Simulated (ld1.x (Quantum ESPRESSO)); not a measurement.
**Pseudopotential generation: Es (part 2 of 2)**

Continued. System: einsteinium (Es, Z = 99), core [Xe] 4f14 5d10, reference valence 5f11 6s2 6p6 6d0 7s1 7p0 (an ion of charge +1), valence charge 21. Method: ultrasoft potential, LDA (PZ), non-relativistic, made with ld1.x (Quantum ESPRESSO) 7.5.

### Output of the test run (extracts), continued
```
     ---------------------- Testing the pseudopotential ----------------------

     Es

     atomic number is 99.00   valence charge is 21.00
     dft =PZ   lsd =0 sic =0 latt =0  beta=0.20 tr2=1.0E-14
     mesh =1297 r(mesh) =  99.97100 xmin = -7.00 dx = 0.01250

     n l     nl             e AE (Ry)        e PS (Ry)    De AE-PS (Ry)
     4 3     5F   1(11.00)       -0.97101       -1.07219        0.10118  !
     1 0     6S   1( 2.00)       -2.84816       -2.92406        0.07589  !
     2 1     6P   1( 6.00)       -1.68357       -1.75356        0.06999  !
     3 2     6D   1( 0.00)       -0.18635       -0.23283        0.04649  !
     2 0     7S   1( 2.00)       -0.25330       -0.23781       -0.01549  !
     3 1     7P   1( 0.00)       -0.10170       -0.09696       -0.00474

     eps = 6.1E-15  iter = 16

     Etot =  -61077.594043 Ry,  -30538.797022 Ha, -831003.001243 eV
     Etotps =  -343.483492 Ry,    -171.741746 Ha,   -4673.330990 eV
     dEtot_ae =      -0.419468 Ry
     dEtot_ps =      -0.391892 Ry,   Delta E=      -0.027576 Ry

     Ekin =      95.173373 Ry,      47.586686 Ha,    1294.899704 eV
     Encl =    -716.681615 Ry,    -358.340808 Ha,   -9750.950123 eV
     Ehrt =     264.727612 Ry,     132.363806 Ha,    3601.802645 eV
     Ecxc =     -94.449907 Ry,     -47.224953 Ha,   -1285.056446 eV
     (Ecc =     -54.986796 Ry,     -27.493398 Ha,    -748.133474 eV)
     Epseu=     107.747045 Ry,      53.873523 Ha,    1465.973230 eV

     ---------------------- End of pseudopotential test ----------------------

     ---------------------- Testing the pseudopotential ----------------------

     Es

     atomic number is 99.00   valence charge is 21.00
     dft =PZ   lsd =0 sic =0 latt =0  beta=0.20 tr2=1.0E-14
     mesh =1297 r(mesh) =  99.97100 xmin = -7.00 dx = 0.01250

     n l     nl             e AE (Ry)        e PS (Ry)    De AE-PS (Ry)
     4 3     5F   1(11.00)       -1.91889       -1.96187        0.04298  !
     1 0     6S   1( 2.00)       -3.79338       -3.80945        0.01607  !
     2 1     6P   1( 6.00)       -2.62142       -2.63297        0.01154  !
     3 2     6D   1( 0.00)       -1.03260       -1.04262        0.01003  !
     2 0     7S   1( 0.00)       -0.93108       -0.84583       -0.08525  !
     3 1     7P   1( 0.00)       -0.68046       -0.59081       -0.08965  !

     eps = 9.1E-16  iter =  9

     Etot =  -61076.405173 Ry,  -30538.202586 Ha, -830986.825838 eV
     Etotps =  -342.380619 Ry,    -171.190309 Ha,   -4658.325633 eV
     dEtot_ae =       0.769402 Ry
     dEtot_ps =       0.710981 Ry,   Delta E=       0.058421 Ry

     Ekin =      94.805880 Ry,      47.402940 Ha,    1289.899705 eV
     Encl =    -697.841159 Ry,    -348.920580 Ha,   -9494.612663 eV
     Ehrt =     247.109844 Ry,     123.554922 Ha,    3362.100700 eV
     Ecxc =     -93.915187 Ry,     -46.957593 Ha,   -1277.781209 eV
     (Ecc =     -54.986796 Ry,     -27.493398 Ha,    -748.133474 eV)
     Epseu=     107.460004 Ry,      53.730002 Ha,    1462.067834 eV

     ---------------------- End of pseudopotential test ----------------------

     ---------------------- Testing the pseudopotential ----------------------

     Es

     atomic number is 99.00   valence charge is 21.00
     dft =PZ   lsd =0 sic =0 latt =0  beta=0.20 tr2=1.0E-14
     mesh =1297 r(mesh) =  99.97100 xmin = -7.00 dx = 0.01250

     n l     nl             e AE (Ry)        e PS (Ry)    De AE-PS (Ry)
     4 3     5F   1(10.00)       -3.10160       -4.42185        1.32025  !
     1 0     6S   1( 2.00)       -4.82010       -6.22483        1.40472  !
     2 1     6P   1( 6.00)       -3.59290       -3.59290        0.00000
     3 2     6D   1( 0.00)       -1.82788       -1.82788        0.00000
     2 0     7S   1( 0.00)       -1.50733       -1.50733        0.00000
     3 1     7P   1( 0.00)       -1.18928       -1.18928        0.00000

     eps = 2.8E-25  iter =  6

     Etot =  -61073.903731 Ry,  -30536.951866 Ha, -830952.791989 eV
     Etotps =  -133.212390 Ry,     -66.606195 Ha,   -1812.446900 eV
     dEtot_ae =       3.270844 Ry
     dEtot_ps =     209.879210 Ry,   Delta E=    -206.608366 Ry

     Ekin =     -78.225594 Ry,     -39.112797 Ha,   -1064.313426 eV
     Encl =       0.000000 Ry,       0.000000 Ha,       0.000000 eV
     Ehrt =       0.000000 Ry,       0.000000 Ha,       0.000000 eV
     Ecxc =     -54.986796 Ry,     -27.493398 Ha,    -748.133474 eV
     (Ecc =     -54.986796 Ry,     -27.493398 Ha,    -748.133474 eV)

     ---------------------- End of pseudopotential test ----------------------

     ---------------------- Testing the pseudopotential ----------------------

     Es

     atomic number is 99.00   valence charge is 21.00
     dft =PZ   lsd =0 sic =0 latt =0  beta=0.20 tr2=1.0E-14
     mesh =1297 r(mesh) =  99.97100 xmin = -7.00 dx = 0.01250

     n l     nl             e AE (Ry)        e PS (Ry)    De AE-PS (Ry)
     4 3     5F   1(11.00)       -1.78072       -1.79617        0.01545  !
     1 0     6S   1( 2.00)       -3.62304       -3.67818        0.05515  !
     2 1     6P   1( 5.00)       -2.42904       -2.48586        0.05682  !
     3 2     6D   1( 0.00)       -0.78942       -0.90405        0.11463  !
     2 0     7S   1( 2.00)       -0.69691       -0.65023       -0.04668  !
     3 1     7P   1( 0.00)       -0.47013       -0.41653       -0.05360  !

     eps = 5.6E-15  iter = 20

     Etot =  -61075.545677 Ry,  -30537.772839 Ha, -830975.131804 eV
     Etotps =  -341.399841 Ry,    -170.699920 Ha,   -4644.981467 eV
     dEtot_ae =       1.628898 Ry
     dEtot_ps =       1.691759 Ry,   Delta E=      -0.062862 Ry

     Ekin =      91.955885 Ry,      45.977943 Ha,    1251.123558 eV
     Encl =    -704.254052 Ry,    -352.127026 Ha,   -9581.864517 eV
     Ehrt =     250.148177 Ry,     125.074088 Ha,    3403.439330 eV
     Ecxc =     -93.963682 Ry,     -46.981841 Ha,   -1278.441027 eV
     (Ecc =     -54.986796 Ry,     -27.493398 Ha,    -748.133474 eV)
     Epseu=     114.713832 Ry,      57.356916 Ha,    1560.761190 eV

     ---------------------- End of pseudopotential test ----------------------
```

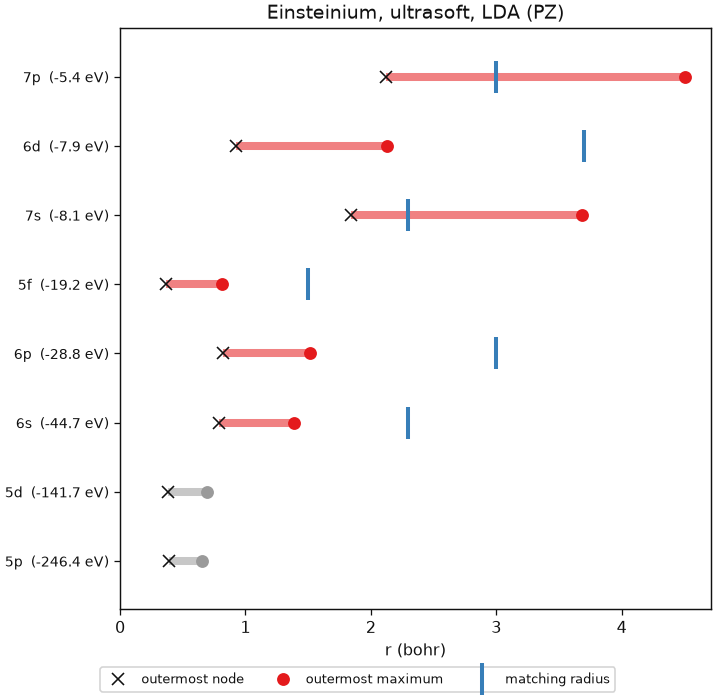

Fig. 1: Outer shells of the all-electron reference atom: each bar runs from the outermost node (or the nucleus) to the outermost maximum of u(r); the tick is the radius chosen for the pseudo-wave. Shells without a tick have no pseudo-wave of their own. Levels, nodes and maxima are from ld1.x, non-relativistic.

- Radii against the shells: 6s: 2.30 bohr, outside the maximum; 6p: 3.00 bohr, outside the maximum; 5f: 1.50 bohr, outside the maximum; 7s: 2.30 bohr, between node and maximum; 6d: 3.70 bohr, outside the maximum; 7p: 3.00 bohr, between node and maximum. The potential isn't sound: its overlap operator has a negative eigenvalue, -0.81.

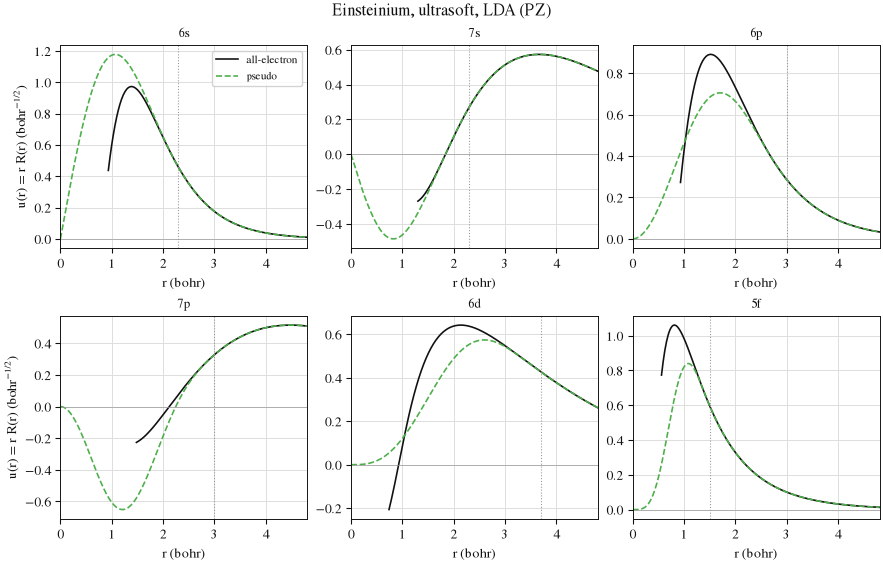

Fig. 2: Partial waves u(r) = r R(r), all-electron (solid) and pseudo (dashed). Dotted lines mark the matching radii. The innermost oscillations of some all-electron curves aren't drawn. Pseudo-waves: 6s has no node; 7s has a node at about 1.8 bohr; 6p has no node; 7p has a node at about 2.2 bohr; 6d has no node; 5f has no node. A node in 7s and 7p is allowed, since a lower shell of the same l is also in the valence.

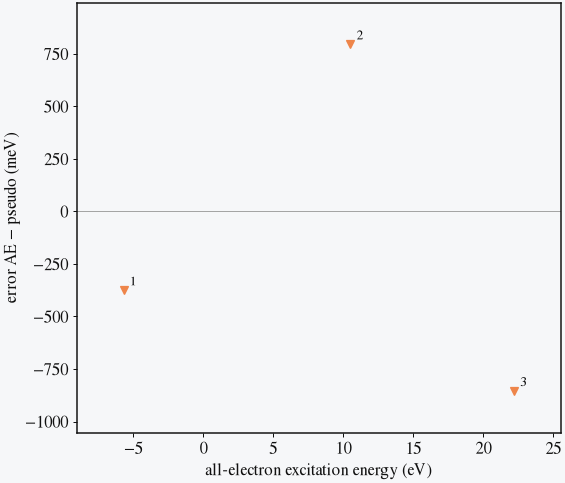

Fig. 3: Errors, all-electron minus pseudo, of the energies of valence configurations relative to the unpolarised reference 5f11 6s2 6p6 6d0 7s1 7p0. Points: 1 = 5f11 6s2 6p6 6d0 7s2 7p0; 2 = 5f11 6s2 6p6 6d0 7s0 7p0; 3 = 5f11 6s2 6p5 6d0 7s2 7p0. Not all tests gave a result: test run stopped at test 5 of 9 (negative rho), 1 before it not solved.

- Worst configuration: 5f11 6s2 6p5 6d0 7s2 7p0 (charge +1): the error is -855 meV on an all-electron energy of +22.16 eV relative to the reference, or 3.9 %. Note that the pseudo-atom misses its own reference levels by up to 1.02 eV.
- Errors in meV: 5f11 6s2 6p6 6d0 7s2 7p0: -375; 5f11 6s2 6p6 6d0 7s0 7p0: +795; 5f11 6s2 6p5 6d0 7s2 7p0: -855.
- Configurations within 10 meV and within 50 meV: 0 and 0 of 3. The potential isn't sound: its ghost test gives ghost state below the valence levels: d at -42.7 eV (s, p, f not tested); its overlap operator has a negative eigenvalue, -0.81.

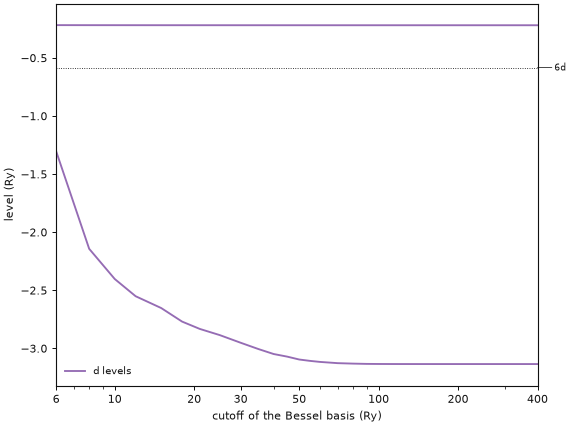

Fig. 4: The pseudo-atom Hamiltonian at the reference potential is diagonalised in spherical Bessel functions (20 bohr box) up to the cutoff. Curves: the lowest levels of each channel that holds a bound state. Dotted lines: the all-electron valence levels.

- Ghost states: ghost state below the valence levels: d at -42.7 eV (s, p, f not tested). A ghost is a state of the pseudo-atom that lies below a valence level of its channel, or is bound in a channel without one, and matches no all-electron valence level; bound levels above the valence ones can be real empty states. Not every valence level is met: 6d ends 0.364 Ry too high at the highest cutoff, where a miss can come from the basis as well as from the potential. In Ry: d -3.14.
- Onset of the ghost: the lowest d curve lies clearly below the lowest valence level of its channel already at the lowest cutoff, 6 Ry, and ends at -3.14 Ry.
- All-electron valence levels: 6d: -0.58 Ry. The potential isn't sound: the pseudo-atom misses its own reference levels by up to 1.02 eV; its overlap operator has a negative eigenvalue, -0.81.

Outcome of the run: generated, but the overlap operator is not positive, so unusable; the pseudo-atom misses its reference levels by up to 1.02 eV (5f).

Timing: the run behind this took 3.4 s of wall time on one thread (processor not recorded).
